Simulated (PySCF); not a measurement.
# BCl: NMR shielding calculation

BCl, SMILES [B]Cl, computed with GIAO WP04/pcSseg-2 NMR shielding, non-relativistic, IEF-PCM chloroform (PySCF 2.14.0).

The geometry comes from this level: PBE0-D3(BJ)/def2-TZVP. Figures and captions count atoms from 1; the log counts them from 0 in places.

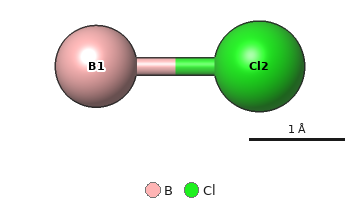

**Figure 1.** The structure as given in the input (ball-and-stick view, seen on its broad side; atoms are numbered from 1 in the order of the input). Bond lengths as drawn: B–Cl 1.72 Å.

**Input file**
```
{"job": {"kind": "nmr", "xc": "WP04", "basis": "pcSseg-2", "pop": false, "solvent": "chloroform"}, "charge": 0, "multiplicity": 1}
B      0.865521    -0.039101     0.005499
Cl    -0.851500     0.012109    -0.015788
```

The first line tells a small driver script what to run in PySCF; the rest is the geometry in Å.

Machine: 1 CPU thread, shared host.

Launch command:
```bash
OMP_NUM_THREADS=1 python <driver script> task.json out
```

**What the program printed**
```
coarse grid: 2712 points
cycle   1  E = -489.8464349621  dE =  9.568e-02  |g| = 3.300e-01  |ddm| = 9.817e-01
cycle   2  E = -489.8178203267  dE =  2.861e-02  |g| = 4.534e-01  |ddm| = 5.777e-01
cycle   3  E = -489.8659545096  dE = -4.813e-02  |g| = 6.385e-02  |ddm| = 3.646e-01
cycle   4  E = -489.8672893622  dE = -1.335e-03  |g| = 9.566e-03  |ddm| = 6.066e-02
cycle   5  E = -489.8673111597  dE = -2.180e-05  |g| = 2.412e-03  |ddm| = 9.770e-03
cycle   6  E = -489.8673127904  dE = -1.631e-06  |g| = 2.936e-04  |ddm| = 2.380e-03
final grid: 22960 points
cycle   7  E = -489.8725916551  dE = -1.329e-05  |g| = 1.748e-03  |ddm| = 8.161e-03
cycle   8  E = -489.8725916916  dE = -3.645e-08  |g| = 7.448e-04  |ddm| = 1.577e-03
cycle   9  E = -489.8725917361  dE = -4.449e-08  |g| = 7.011e-04  |ddm| = 1.223e-03
cycle  10  E = -489.8725918723  dE = -1.362e-07  |g| = 1.935e-05  |ddm| = 5.347e-04
cycle  11  E = -489.8725918724  dE = -7.469e-11  |g| = 5.517e-06  |ddm| = 2.486e-05
```

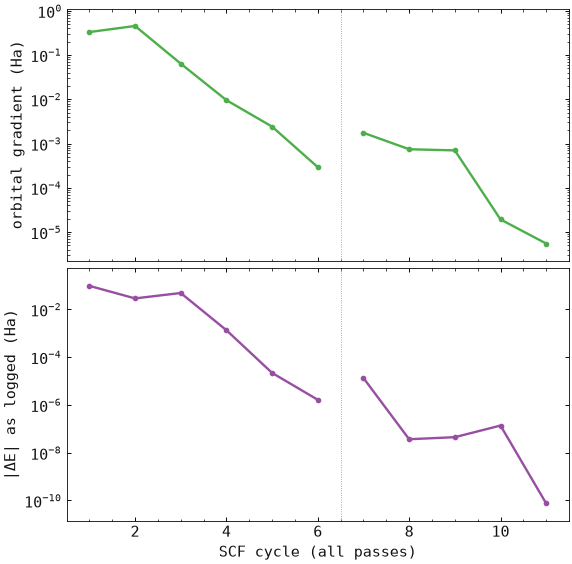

**Figure 2.** Convergence of the self-consistent field: orbital gradient and size of the energy change against the SCF cycle. The dotted line marks the change from a coarse to the final integration grid. The first 6 cycles use a coarse grid, the final grid takes over at cycle 7, and the field converges after 11 cycles in all.

```
converged SCF energy = -489.8725918724

GIAO shielding tensors (ppm)
atom      isotropic    diamagn.    paramagn.     s11        s22        s33       span
  0 B      -34.787     197.573    -232.360   -158.259   -158.258    212.155    370.413
  1 Cl     315.639    1152.813    -837.174   -103.315   -103.311   1153.543   1256.858
```

**Results in brief**

| quantity | value |
| --- | --- |
| outcome | converged |
| total energy | −489.872592 hartree |
| HOMO | −8.59 eV |
| LUMO | −3.80 eV |
| dipole moment | 1.62 D |
| isotropic shielding, B | −34.8 ppm |
| isotropic shielding, Cl | 315.6 ppm |
| wall time | 1.7 s |
| peak memory | 0.32 GiB |

Hardware: one thread of Arm Neoverse N1. The machine was shared with other jobs.
